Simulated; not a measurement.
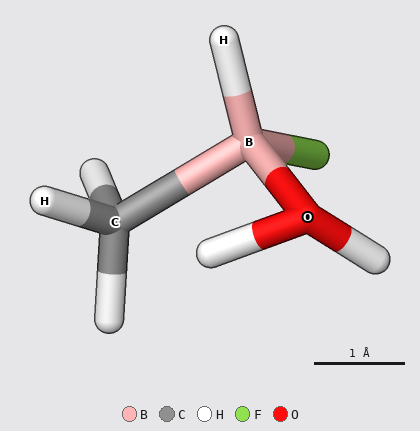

Figure 1. The starting structure (stick view, seen at a tilt).

CH₆BFO: molecular dynamics (part 1 of 5)

System: CH₆BFO.
Method: RKS LDA/def2-SVP.

It belongs to a series of runs on one base structure; here: dynamics from the highest image of the converged band.

**The input**
```yaml
crystal:
  periodic: [false, false, false]
  atoms:
    - { symbol: B, position_ang: [0.08062, -0.348864, 0.186016] }
    - { symbol: C, position_ang: [-0.029786, -0.039028, 1.915063] }
    - { symbol: H, position_ang: [-0.906435, -0.30971, 2.551586] }
    - { symbol: H, position_ang: [0.910179, -0.171477, 2.486292] }
    - { symbol: H, position_ang: [-0.16141, 1.0445, 1.712536] }
    - { symbol: H, position_ang: [1.177234, 0.039345, -0.193897] }
    - { symbol: F, position_ang: [-1.022775, 0.162358, -0.42764] }
    - { symbol: O, position_ang: [-0.043591, -1.889171, 0.216697] }
    - { symbol: H, position_ang: [-0.920945, -2.096276, -0.169455] }
    - { symbol: H, position_ang: [-0.186589, -1.258074, 1.294502] }
basis:
  gaussian: { orbitals: def2-SVP }
hamiltonian:
  xc: lda
md:
  timestep: 0.5
  n_steps: 200
  ensemble: nve
  temperature: 100.0
  initial_velocities: maxwell_boltzmann
  seed: 7314
```

Machine: 2 threads of Arm Neoverse V2, 24 GiB of memory available, shared host.

Run as:
```bash
dft run input.yaml --threads 2 --pin off --max-ram 3072MiB --backend cpu --events-out ev --progress --plain --runs-dir out
```

**Output**
```
Engine: dft, aarch64-unknown-linux-gnu
Functional definition: SPW92
  exchange = slater_x
  correlation = pw_c
951 factors; their error is unknown
mean field evaluation 1: about -6511.5838 eV, gradient 6.4e1 eV
mean field evaluation 2: about -6499.4469 eV, gradient 9.8e1 eV
mean field evaluation 4: about -6520.2636 eV, gradient 6.4e0 eV
mean field evaluation 8: about -6520.3485 eV, gradient 1.5e-1 eV
mean field evaluation 16: about -6520.3134 eV, gradient 1.2e-4 eV
mean field -6520.31338244 eV, -239.6170971775 hartree, gradient 6.4e-5 eV, S^2 0.000000; 0 other end points of the search recorded, 0 dependent functions left out
the calculation of the forces begins
reference -6520.31341187 eV, -239.6170982591 hartree; 17, 17 occupied and 69, 69 virtual orbitals, 951 factors
md step     0: t =     0.00 fs  T =   100.0 K  F+E_penalty+E_count = -6520.31338244 eV  E_kin = 0.103408 eV  conserved = -6520.20997444 eV  (27 SCF iters)
these checks for a lower state are left out or cut short: starts, cluster_reference, orbital_swaps, neighbouring_geometries, increment
951 factors; their error is unknown
mean field -6520.30938436 eV, -239.6169502508 hartree, gradient 2.2e-5 eV, S^2 0.000000; 0 other end points of the search recorded, 0 dependent functions left out
the calculation of the forces begins
reference -6520.30941371 eV, -239.6169513294 hartree; 17, 17 occupied and 69, 69 virtual orbitals, 951 factors
md step     1: t =     0.50 fs  T =    96.2 K  F+E_penalty+E_count = -6520.30938436 eV  E_kin = 0.099478 eV  conserved = -6520.20990597 eV  (32 SCF iters)
[... from here on the SCF iterations and repeated set-up lines of each step are left out, up to the last step ...]
md step     2: t =     1.00 fs  T =    86.1 K  F+E_penalty+E_count = -6520.29871768 eV  E_kin = 0.089058 eV  conserved = -6520.20965953 eV  (31 SCF iters)
md step     3: t =     1.50 fs  T =    73.5 K  F+E_penalty+E_count = -6520.28530447 eV  E_kin = 0.075974 eV  conserved = -6520.20933084 eV  (31 SCF iters)
md step     4: t =     2.00 fs  T =    63.1 K  F+E_penalty+E_count = -6520.27427342 eV  E_kin = 0.065201 eV  conserved = -6520.20907221 eV  (31 SCF iters)
md step     5: t =     2.50 fs  T =    58.6 K  F+E_penalty+E_count = -6520.26963331 eV  E_kin = 0.060627 eV  conserved = -6520.20900648 eV  (31 SCF iters)
md step     6: t =     3.00 fs  T =    61.2 K  F+E_penalty+E_count = -6520.27241993 eV  E_kin = 0.063270 eV  conserved = -6520.20914956 eV  (31 SCF iters)
md step     7: t =     3.50 fs  T =    68.7 K  F+E_penalty+E_count = -6520.28044587 eV  E_kin = 0.071038 eV  conserved = -6520.20940810 eV  (31 SCF iters)
md step     8: t =     4.00 fs  T =    77.4 K  F+E_penalty+E_count = -6520.28969592 eV  E_kin = 0.080048 eV  conserved = -6520.20964830 eV  (31 SCF iters)
md step     9: t =     4.50 fs  T =    83.7 K  F+E_penalty+E_count = -6520.29636800 eV  E_kin = 0.086595 eV  conserved = -6520.20977288 eV  (31 SCF iters)
md step    10: t =     5.00 fs  T =    85.7 K  F+E_penalty+E_count = -6520.29840597 eV  E_kin = 0.088652 eV  conserved = -6520.20975385 eV  (32 SCF iters)
md step    11: t =     5.50 fs  T =    83.5 K  F+E_penalty+E_count = -6520.29598172 eV  E_kin = 0.086359 eV  conserved = -6520.20962274 eV  (31 SCF iters)
md step    12: t =     6.00 fs  T =    78.9 K  F+E_penalty+E_count = -6520.29104805 eV  E_kin = 0.081608 eV  conserved = -6520.20944052 eV  (31 SCF iters)
md step    13: t =     6.50 fs  T =    74.6 K  F+E_penalty+E_count = -6520.28640348 eV  E_kin = 0.077133 eV  conserved = -6520.20927014 eV  (32 SCF iters)
md step    14: t =     7.00 fs  T =    73.0 K  F+E_penalty+E_count = -6520.28469700 eV  E_kin = 0.075537 eV  conserved = -6520.20915970 eV  (31 SCF iters)
md step    15: t =     7.50 fs  T =    75.9 K  F+E_penalty+E_count = -6520.28766020 eV  E_kin = 0.078527 eV  conserved = -6520.20913299 eV  (30 SCF iters)
md step    16: t =     8.00 fs  T =    83.7 K  F+E_penalty+E_count = -6520.29572985 eV  E_kin = 0.086545 eV  conserved = -6520.20918503 eV  (31 SCF iters)
md step    17: t =     8.50 fs  T =    95.6 K  F+E_penalty+E_count = -6520.30813365 eV  E_kin = 0.098851 eV  conserved = -6520.20928291 eV  (29 SCF iters)
md step    18: t =     9.00 fs  T =   110.3 K  F+E_penalty+E_count = -6520.32341913 eV  E_kin = 0.114045 eV  conserved = -6520.20937447 eV  (31 SCF iters)
md step    19: t =     9.50 fs  T =   126.5 K  F+E_penalty+E_count = -6520.34026430 eV  E_kin = 0.130853 eV  conserved = -6520.20941141 eV  (30 SCF iters)
md step    20: t =    10.00 fs  T =   143.9 K  F+E_penalty+E_count = -6520.35821308 eV  E_kin = 0.148835 eV  conserved = -6520.20937856 eV  (30 SCF iters)
md step    21: t =    10.50 fs  T =   163.0 K  F+E_penalty+E_count = -6520.37788451 eV  E_kin = 0.168572 eV  conserved = -6520.20931276 eV  (29 SCF iters)
md step    22: t =    11.00 fs  T =   184.8 K  F+E_penalty+E_count = -6520.40040240 eV  E_kin = 0.191118 eV  conserved = -6520.20928445 eV  (30 SCF iters)
md step    23: t =    11.50 fs  T =   209.8 K  F+E_penalty+E_count = -6520.42634474 eV  E_kin = 0.217001 eV  conserved = -6520.20934350 eV  (30 SCF iters)
md step    24: t =    12.00 fs  T =   237.4 K  F+E_penalty+E_count = -6520.45501244 eV  E_kin = 0.245540 eV  conserved = -6520.20947267 eV  (30 SCF iters)
md step    25: t =    12.50 fs  T =   266.0 K  F+E_penalty+E_count = -6520.48468044 eV  E_kin = 0.275084 eV  conserved = -6520.20959676 eV  (30 SCF iters)
md step    26: t =    13.00 fs  T =   294.0 K  F+E_penalty+E_count = -6520.51369561 eV  E_kin = 0.304054 eV  conserved = -6520.20964121 eV  (29 SCF iters)
md step    27: t =    13.50 fs  T =   321.1 K  F+E_penalty+E_count = -6520.54158674 eV  E_kin = 0.332005 eV  conserved = -6520.20958168 eV  (30 SCF iters)
md step    28: t =    14.00 fs  T =   348.1 K  F+E_penalty+E_count = -6520.56942981 eV  E_kin = 0.359977 eV  conserved = -6520.20945276 eV  (30 SCF iters)
md step    29: t =    14.50 fs  T =   377.1 K  F+E_penalty+E_count = -6520.59931637 eV  E_kin = 0.389992 eV  conserved = -6520.20932432 eV  (30 SCF iters)
md step    30: t =    15.00 fs  T =   410.0 K  F+E_penalty+E_count = -6520.63327716 eV  E_kin = 0.424007 eV  conserved = -6520.20927064 eV  (29 SCF iters)
md step    31: t =    15.50 fs  T =   447.5 K  F+E_penalty+E_count = -6520.67214512 eV  E_kin = 0.462801 eV  conserved = -6520.20934398 eV  (29 SCF iters)
md step    32: t =    16.00 fs  T =   488.6 K  F+E_penalty+E_count = -6520.71478850 eV  E_kin = 0.505237 eV  conserved = -6520.20955146 eV  (29 SCF iters)
md step    33: t =    16.50 fs  T =   530.1 K  F+E_penalty+E_count = -6520.75806003 eV  E_kin = 0.548215 eV  conserved = -6520.20984481 eV  (29 SCF iters)
md step    34: t =    17.00 fs  T =   568.1 K  F+E_penalty+E_count = -6520.79758851 eV  E_kin = 0.587453 eV  conserved = -6520.21013519 eV  (28 SCF iters)
md step    35: t =    17.50 fs  T =   598.4 K  F+E_penalty+E_count = -6520.82916415 eV  E_kin = 0.618836 eV  conserved = -6520.21032842 eV  (27 SCF iters)
md step    36: t =    18.00 fs  T =   618.7 K  F+E_penalty+E_count = -6520.85018601 eV  E_kin = 0.639827 eV  conserved = -6520.21035918 eV  (28 SCF iters)
md step    37: t =    18.50 fs  T =   629.0 K  F+E_penalty+E_count = -6520.86065200 eV  E_kin = 0.650442 eV  conserved = -6520.21021000 eV  (28 SCF iters)
md step    38: t =    19.00 fs  T =   631.9 K  F+E_penalty+E_count = -6520.86337148 eV  E_kin = 0.653449 eV  conserved = -6520.20992228 eV  (28 SCF iters)
md step    39: t =    19.50 fs  T =   632.1 K  F+E_penalty+E_count = -6520.86324606 eV  E_kin = 0.653650 eV  conserved = -6520.20959558 eV  (27 SCF iters)
md step    40: t =    20.00 fs  T =   634.7 K  F+E_penalty+E_count = -6520.86565334 eV  E_kin = 0.656289 eV  conserved = -6520.20936468 eV  (27 SCF iters)
md step    41: t =    20.50 fs  T =   643.1 K  F+E_penalty+E_count = -6520.87433046 eV  E_kin = 0.664988 eV  conserved = -6520.20934296 eV  (27 SCF iters)
md step    42: t =    21.00 fs  T =   657.7 K  F+E_penalty+E_count = -6520.88963261 eV  E_kin = 0.680075 eV  conserved = -6520.20955779 eV  (28 SCF iters)
md step    43: t =    21.50 fs  T =   675.2 K  F+E_penalty+E_count = -6520.90813278 eV  E_kin = 0.698208 eV  conserved = -6520.20992477 eV  (28 SCF iters)
md step    44: t =    22.00 fs  T =   690.1 K  F+E_penalty+E_count = -6520.92392330 eV  E_kin = 0.713636 eV  conserved = -6520.21028705 eV  (27 SCF iters)
md step    45: t =    22.50 fs  T =   696.8 K  F+E_penalty+E_count = -6520.93104262 eV  E_kin = 0.720556 eV  conserved = -6520.21048677 eV  (28 SCF iters)
md step    46: t =    23.00 fs  T =   691.9 K  F+E_penalty+E_count = -6520.92594001 eV  E_kin = 0.715512 eV  conserved = -6520.21042811 eV  (28 SCF iters)
md step    47: t =    23.50 fs  T =   675.9 K  F+E_penalty+E_count = -6520.90899642 eV  E_kin = 0.698883 eV  conserved = -6520.21011344 eV  (28 SCF iters)
md step    48: t =    24.00 fs  T =   652.6 K  F+E_penalty+E_count = -6520.88451577 eV  E_kin = 0.674861 eV  conserved = -6520.20965492 eV  (29 SCF iters)
md step    49: t =    24.50 fs  T =   628.4 K  F+E_penalty+E_count = -6520.85904430 eV  E_kin = 0.649802 eV  conserved = -6520.20924246 eV  (28 SCF iters)
md step    50: t =    25.00 fs  T =   608.7 K  F+E_penalty+E_count = -6520.83853314 eV  E_kin = 0.629473 eV  conserved = -6520.20906005 eV  (27 SCF iters)
md step    51: t =    25.50 fs  T =   596.1 K  F+E_penalty+E_count = -6520.82561575 eV  E_kin = 0.616432 eV  conserved = -6520.20918326 eV  (27 SCF iters)
md step    52: t =    26.00 fs  T =   588.9 K  F+E_penalty+E_count = -6520.81848610 eV  E_kin = 0.608951 eV  conserved = -6520.20953526 eV  (28 SCF iters)
md step    53: t =    26.50 fs  T =   582.2 K  F+E_penalty+E_count = -6520.81201760 eV  E_kin = 0.602081 eV  conserved = -6520.20993644 eV  (28 SCF iters)
md step    54: t =    27.00 fs  T =   570.8 K  F+E_penalty+E_count = -6520.80042975 eV  E_kin = 0.590230 eV  conserved = -6520.21020019 eV  (28 SCF iters)
md step    55: t =    27.50 fs  T =   551.1 K  F+E_penalty+E_count = -6520.78008657 eV  E_kin = 0.569874 eV  conserved = -6520.21021301 eV  (28 SCF iters)
md step    56: t =    28.00 fs  T =   523.4 K  F+E_penalty+E_count = -6520.75120278 eV  E_kin = 0.541231 eV  conserved = -6520.20997164 eV  (28 SCF iters)
md step    57: t =    28.50 fs  T =   491.5 K  F+E_penalty+E_count = -6520.71784790 eV  E_kin = 0.508264 eV  conserved = -6520.20958367 eV  (27 SCF iters)
md step    58: t =    29.00 fs  T =   461.3 K  F+E_penalty+E_count = -6520.68624237 eV  E_kin = 0.477015 eV  conserved = -6520.20922719 eV  (26 SCF iters)
md step    59: t =    29.50 fs  T =   438.0 K  F+E_penalty+E_count = -6520.66199876 eV  E_kin = 0.452931 eV  conserved = -6520.20906773 eV  (27 SCF iters)
md step    60: t =    30.00 fs  T =   424.0 K  F+E_penalty+E_count = -6520.64759277 eV  E_kin = 0.438425 eV  conserved = -6520.20916819 eV  (28 SCF iters)
md step    61: t =    30.50 fs  T =   417.7 K  F+E_penalty+E_count = -6520.64140610 eV  E_kin = 0.431949 eV  conserved = -6520.20945753 eV  (27 SCF iters)
md step    62: t =    31.00 fs  T =   414.9 K  F+E_penalty+E_count = -6520.63880734 eV  E_kin = 0.429026 eV  conserved = -6520.20978140 eV  (27 SCF iters)
md step    63: t =    31.50 fs  T =   410.6 K  F+E_penalty+E_count = -6520.63453628 eV  E_kin = 0.424549 eV  conserved = -6520.20998700 eV  (27 SCF iters)
md step    64: t =    32.00 fs  T =   401.4 K  F+E_penalty+E_count = -6520.62510226 eV  E_kin = 0.415113 eV  conserved = -6520.20998918 eV  (28 SCF iters)
md step    65: t =    32.50 fs  T =   387.2 K  F+E_penalty+E_count = -6520.61015164 eV  E_kin = 0.400351 eV  conserved = -6520.20980112 eV  (27 SCF iters)
md step    66: t =    33.00 fs  T =   370.1 K  F+E_penalty+E_count = -6520.59229248 eV  E_kin = 0.382760 eV  conserved = -6520.20953283 eV  (28 SCF iters)
md step    67: t =    33.50 fs  T =   354.0 K  F+E_penalty+E_count = -6520.57542378 eV  E_kin = 0.366081 eV  conserved = -6520.20934288 eV  (28 SCF iters)
md step    68: t =    34.00 fs  T =   341.4 K  F+E_penalty+E_count = -6520.56235075 eV  E_kin = 0.353008 eV  conserved = -6520.20934306 eV  (27 SCF iters)
md step    69: t =    34.50 fs  T =   332.3 K  F+E_penalty+E_count = -6520.55310766 eV  E_kin = 0.343588 eV  conserved = -6520.20951962 eV  (27 SCF iters)
md step    70: t =    35.00 fs  T =   324.3 K  F+E_penalty+E_count = -6520.54513712 eV  E_kin = 0.335392 eV  conserved = -6520.20974509 eV  (27 SCF iters)
md step    71: t =    35.50 fs  T =   314.6 K  F+E_penalty+E_count = -6520.53516507 eV  E_kin = 0.325294 eV  conserved = -6520.20987087 eV  (27 SCF iters)
md step    72: t =    36.00 fs  T =   301.3 K  F+E_penalty+E_count = -6520.52142644 eV  E_kin = 0.311608 eV  conserved = -6520.20981797 eV  (27 SCF iters)
md step    73: t =    36.50 fs  T =   285.6 K  F+E_penalty+E_count = -6520.50489372 eV  E_kin = 0.295291 eV  conserved = -6520.20960318 eV  (27 SCF iters)
md step    74: t =    37.00 fs  T =   270.5 K  F+E_penalty+E_count = -6520.48903738 eV  E_kin = 0.279719 eV  conserved = -6520.20931831 eV  (27 SCF iters)
md step    75: t =    37.50 fs  T =   260.4 K  F+E_penalty+E_count = -6520.47838312 eV  E_kin = 0.269288 eV  conserved = -6520.20909552 eV  (27 SCF iters)
md step    76: t =    38.00 fs  T =   258.6 K  F+E_penalty+E_count = -6520.47643133 eV  E_kin = 0.267373 eV  conserved = -6520.20905878 eV  (27 SCF iters)
md step    77: t =    38.50 fs  T =   265.4 K  F+E_penalty+E_count = -6520.48372768 eV  E_kin = 0.274465 eV  conserved = -6520.20926228 eV  (28 SCF iters)
md step    78: t =    39.00 fs  T =   277.9 K  F+E_penalty+E_count = -6520.49705610 eV  E_kin = 0.287412 eV  conserved = -6520.20964458 eV  (25 SCF iters)
md step    79: t =    39.50 fs  T =   290.5 K  F+E_penalty+E_count = -6520.51041564 eV  E_kin = 0.300369 eV  conserved = -6520.21004688 eV  (28 SCF iters)
md step    80: t =    40.00 fs  T =   297.1 K  F+E_penalty+E_count = -6520.51748799 eV  E_kin = 0.307198 eV  conserved = -6520.21029022 eV  (27 SCF iters)
md step    81: t =    40.50 fs  T =   294.1 K  F+E_penalty+E_count = -6520.51443066 eV  E_kin = 0.304173 eV  conserved = -6520.21025750 eV  (28 SCF iters)
md step    82: t =    41.00 fs  T =   282.2 K  F+E_penalty+E_count = -6520.50172082 eV  E_kin = 0.291779 eV  conserved = -6520.20994179 eV  (27 SCF iters)
md step    83: t =    41.50 fs  T =   265.7 K  F+E_penalty+E_count = -6520.48425344 eV  E_kin = 0.274794 eV  conserved = -6520.20945917 eV  (27 SCF iters)
md step    84: t =    42.00 fs  T =   251.9 K  F+E_penalty+E_count = -6520.46949914 eV  E_kin = 0.260481 eV  conserved = -6520.20901804 eV  (28 SCF iters)
md step    85: t =    42.50 fs  T =   247.0 K  F+E_penalty+E_count = -6520.46425938 eV  E_kin = 0.255430 eV  conserved = -6520.20882896 eV  (28 SCF iters)
md step    86: t =    43.00 fs  T =   253.8 K  F+E_penalty+E_count = -6520.47144293 eV  E_kin = 0.262457 eV  conserved = -6520.20898624 eV  (27 SCF iters)
md step    87: t =    43.50 fs  T =   270.0 K  F+E_penalty+E_count = -6520.48863454 eV  E_kin = 0.279225 eV  conserved = -6520.20940991 eV  (27 SCF iters)
md step    88: t =    44.00 fs  T =   289.5 K  F+E_penalty+E_count = -6520.50929664 eV  E_kin = 0.299394 eV  conserved = -6520.20990233 eV  (28 SCF iters)
md step    89: t =    44.50 fs  T =   305.1 K  F+E_penalty+E_count = -6520.52579918 eV  E_kin = 0.315540 eV  conserved = -6520.21025897 eV  (28 SCF iters)
md step    90: t =    45.00 fs  T =   311.6 K  F+E_penalty+E_count = -6520.53261252 eV  E_kin = 0.322261 eV  conserved = -6520.21035113 eV  (28 SCF iters)
md step    91: t =    45.50 fs  T =   307.7 K  F+E_penalty+E_count = -6520.52835686 eV  E_kin = 0.318202 eV  conserved = -6520.21015489 eV  (28 SCF iters)
md step    92: t =    46.00 fs  T =   296.3 K  F+E_penalty+E_count = -6520.51616847 eV  E_kin = 0.306413 eV  conserved = -6520.20975535 eV  (27 SCF iters)
md step    93: t =    46.50 fs  T =   283.3 K  F+E_penalty+E_count = -6520.50231965 eV  E_kin = 0.292993 eV  conserved = -6520.20932679 eV  (28 SCF iters)
md step    94: t =    47.00 fs  T =   275.0 K  F+E_penalty+E_count = -6520.49347329 eV  E_kin = 0.284408 eV  conserved = -6520.20906577 eV  (27 SCF iters)
md step    95: t =    47.50 fs  T =   275.2 K  F+E_penalty+E_count = -6520.49364944 eV  E_kin = 0.284559 eV  conserved = -6520.20909028 eV  (27 SCF iters)
md step    96: t =    48.00 fs  T =   283.4 K  F+E_penalty+E_count = -6520.50243583 eV  E_kin = 0.293065 eV  conserved = -6520.20937059 eV  (28 SCF iters)
md step    97: t =    48.50 fs  T =   295.6 K  F+E_penalty+E_count = -6520.51545600 eV  E_kin = 0.305707 eV  conserved = -6520.20974912 eV  (25 SCF iters)
md step    98: t =    49.00 fs  T =   306.3 K  F+E_penalty+E_count = -6520.52680036 eV  E_kin = 0.316772 eV  conserved = -6520.21002844 eV  (27 SCF iters)
md step    99: t =    49.50 fs  T =   311.4 K  F+E_penalty+E_count = -6520.53208059 eV  E_kin = 0.322011 eV  conserved = -6520.21006923 eV  (27 SCF iters)
md step   100: t =    50.00 fs  T =   310.2 K  F+E_penalty+E_count = -6520.53058136 eV  E_kin = 0.320723 eV  conserved = -6520.20985813 eV  (28 SCF iters)
md step   101: t =    50.50 fs  T =   305.5 K  F+E_penalty+E_count = -6520.52544894 eV  E_kin = 0.315926 eV  conserved = -6520.20952280 eV  (28 SCF iters)
md step   102: t =    51.00 fs  T =   302.2 K  F+E_penalty+E_count = -6520.52172771 eV  E_kin = 0.312460 eV  conserved = -6520.20926792 eV  (29 SCF iters)
md step   103: t =    51.50 fs  T =   303.7 K  F+E_penalty+E_count = -6520.52326670 eV  E_kin = 0.314020 eV  conserved = -6520.20924643 eV  (28 SCF iters)
md step   104: t =    52.00 fs  T =   310.4 K  F+E_penalty+E_count = -6520.53042576 eV  E_kin = 0.320969 eV  conserved = -6520.20945685 eV  (29 SCF iters)
md step   105: t =    52.50 fs  T =   319.4 K  F+E_penalty+E_count = -6520.54007453 eV  E_kin = 0.330316 eV  conserved = -6520.20975864 eV  (29 SCF iters)
md step   106: t =    53.00 fs  T =   326.6 K  F+E_penalty+E_count = -6520.54768166 eV  E_kin = 0.337702 eV  conserved = -6520.20997978 eV  (28 SCF iters)
md step   107: t =    53.50 fs  T =   328.7 K  F+E_penalty+E_count = -6520.54993608 eV  E_kin = 0.339922 eV  conserved = -6520.21001410 eV  (28 SCF iters)
md step   108: t =    54.00 fs  T =   325.5 K  F+E_penalty+E_count = -6520.54641832 eV  E_kin = 0.336565 eV  conserved = -6520.20985319 eV  (28 SCF iters)
md step   109: t =    54.50 fs  T =   319.3 K  F+E_penalty+E_count = -6520.53974744 eV  E_kin = 0.330171 eV  conserved = -6520.20957667 eV  (28 SCF iters)
md step   110: t =    55.00 fs  T =   314.3 K  F+E_penalty+E_count = -6520.53431421 eV  E_kin = 0.324990 eV  conserved = -6520.20932470 eV  (28 SCF iters)
md step   111: t =    55.50 fs  T =   314.1 K  F+E_penalty+E_count = -6520.53407477 eV  E_kin = 0.324833 eV  conserved = -6520.20924223 eV  (28 SCF iters)
md step   112: t =    56.00 fs  T =   320.0 K  F+E_penalty+E_count = -6520.54031266 eV  E_kin = 0.330914 eV  conserved = -6520.20939853 eV  (28 SCF iters)
md step   113: t =    56.50 fs  T =   329.6 K  F+E_penalty+E_count = -6520.55059795 eV  E_kin = 0.340867 eV  conserved = -6520.20973141 eV  (28 SCF iters)
md step   114: t =    57.00 fs  T =   338.1 K  F+E_penalty+E_count = -6520.55974374 eV  E_kin = 0.349669 eV  conserved = -6520.21007482 eV  (28 SCF iters)
md step   115: t =    57.50 fs  T =   340.5 K  F+E_penalty+E_count = -6520.56234981 eV  E_kin = 0.352098 eV  conserved = -6520.21025157 eV  (27 SCF iters)
```

Run time: the LDA/def2-SVP dynamics run behind this (10 atoms in its input) took 2.1 min of wall time on 2 threads of Arm Neoverse V2. The machine was shared, so the time is rough. The program was a development build.
